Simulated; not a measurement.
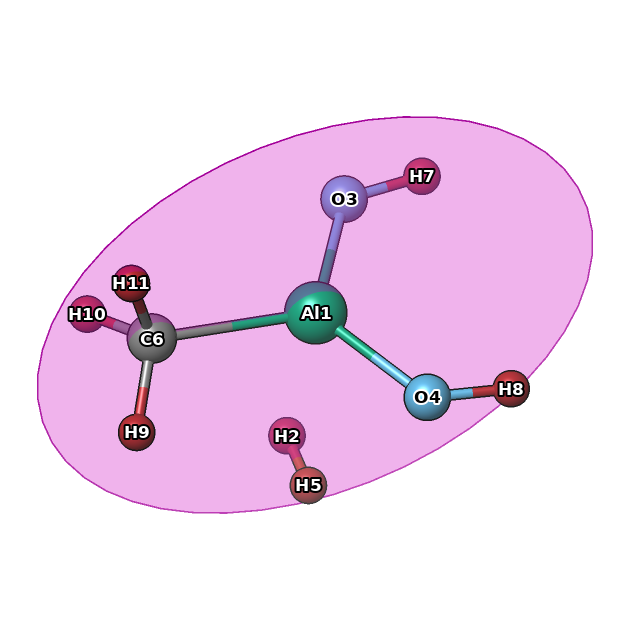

A disc through the centre of mass is drawn in. Atoms fade into the background with distance from the viewer. The computed structure is the end point of a PBE0-D4/def2-TZVP optimisation.

Is the plane of the disc a mirror plane of the structure?

Yes. The reflection leaves Al1, C6, H11 in place and moves H2 ↔ H5; O3 ↔ O4; H7 ↔ H8; H9 ↔ H10. The point group is Cs.

Cost: the PBE0-D4/def2-TZVP run behind this (11 atoms in its input) took 51 s on 4 threads of Arm Neoverse V1. The host was shared, so the time is rough. The program was a development build.
